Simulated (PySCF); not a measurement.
Atomic calculation, with input and output: Co⁻

System: Co⁻, configuration 1s2 2s2 2p6 3s2 3p6 3d8 4s2, multiplicity 3.
Method: unrestricted PBE, aug-cc-pVTZ-DK, spin-free X2C-1e, Gaussian nucleus (PySCF).

**The input**
```python
from pyscf import gto, scf, dft, mp, cc
import basis_set_exchange as bse
mol = gto.M(atom="Co 0 0 0", charge=-1, spin=2, symmetry="D2h",
            basis=gto.basis.parse(bse.get_basis("aug-cc-pVTZ-DK", elements=["Co"], fmt="nwchem")),
            nucmod="G")
mf = dft.UKS(mol, xc="PBE").sfx2c1e()
mf.irrep_nelec = {'Ag': (6, 4), 'B1g': (1, 1), 'B2g': (1, 1), 'B3g': (1, 1), 'B1u': (2, 2), 'B2u': (2, 2), 'B3u': (2, 2)}
mf.kernel()
```

The script is an equivalent of what the driver set up; the driver started from orbitals of its own, so the log can be shorter than this script's would be, and it computed the properties (radii, ⟨L²⟩, response) afterwards. It held the occupations shell by shell, which the script's counts by irreducible representation don't always enforce.

**Log (extracts)**
```
damping factor = 0
level_shift factor = 0
DIIS = <class 'pyscf.scf.diis.CDIIS'>
diis_start_cycle = 1
diis_space = 10
diis_damp = 0
SCF conv_tol = 1e-09
SCF conv_tol_grad = None
number electrons alpha = 15  beta = 13
XC functionals = PBE
    J. P. Perdew, K. Burke, and M. Ernzerhof.,  Phys. Rev. Lett. 77, 3865 (1996)
    J. P. Perdew, K. Burke, and M. Ernzerhof.,  Phys. Rev. Lett. 78, 1396 (1997)
    J. P. Perdew, K. Burke, and M. Ernzerhof.,  Phys. Rev. Lett. 77, 3865 (1996)
    J. P. Perdew, K. Burke, and M. Ernzerhof.,  Phys. Rev. Lett. 78, 1396 (1997)
cycle= 1 E= -1392.89397933477  delta_E= 0.124  |g|= 0.847  |ddm|=  1.6
cycle= 2 E= -1391.99721882872  delta_E= 0.897  |g|= 2.33  |ddm|= 1.67
cycle= 3 E= -1393.00768581823  delta_E= -1.01  |g|= 0.424  |ddm|= 1.41
cycle= 4 E= -1393.05074402633  delta_E= -0.0431  |g|= 0.179  |ddm|= 0.722
cycle= 5 E= -1393.06148066517  delta_E= -0.0107  |g|= 0.0482  |ddm|= 0.425
cycle= 6 E= -1393.06259392599  delta_E= -0.00111  |g|= 0.00177  |ddm|= 0.115
cycle= 7 E= -1393.06259462471  delta_E= -6.99e-07  |g|= 0.000377  |ddm|= 0.00197
cycle= 8 E= -1393.06259465578  delta_E= -3.11e-08  |g|= 4.7e-06  |ddm|= 0.000251
cycle= 9 E= -1393.0625946558  delta_E= -2.02e-11  |g|= 4.9e-06  |ddm|= 3.58e-05
converged SCF energy = -1393.0625946558  <S^2> = 2.0212019  2S+1 = 3.0141014
```

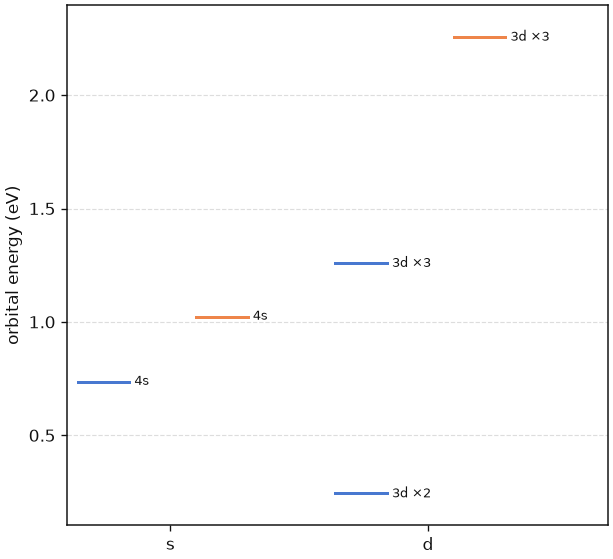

**Figure 1.** Orbital energies of the mean field, from the top down to 0.244 eV, by angular momentum, α spin at the left of each column and β at the right; ×n counts the orbitals under one label. The highest filled orbital is 3d β at 2.26 eV, the lowest empty one p β at 2.53 eV. A filled level above zero isn't a property of the atom (see the remarks).

**Key numbers**

- outcome: converged; a filled orbital lies above zero
- total energy: −1393.0626 hartree
- ⟨S²⟩: 2.021
- ⟨L²⟩: 12.04
- SCF iterations: 9
- hardware: 1 CPU thread, shared host
- CPU time: 1.6 s (integrals apart)

**Notes**

The highest filled orbital (3d, 2.26 eV) lies above zero. That is common for anions, where the functional's self-interaction leaves the outer electrons unbound; only the finite basis holds them, so such levels depend on it.
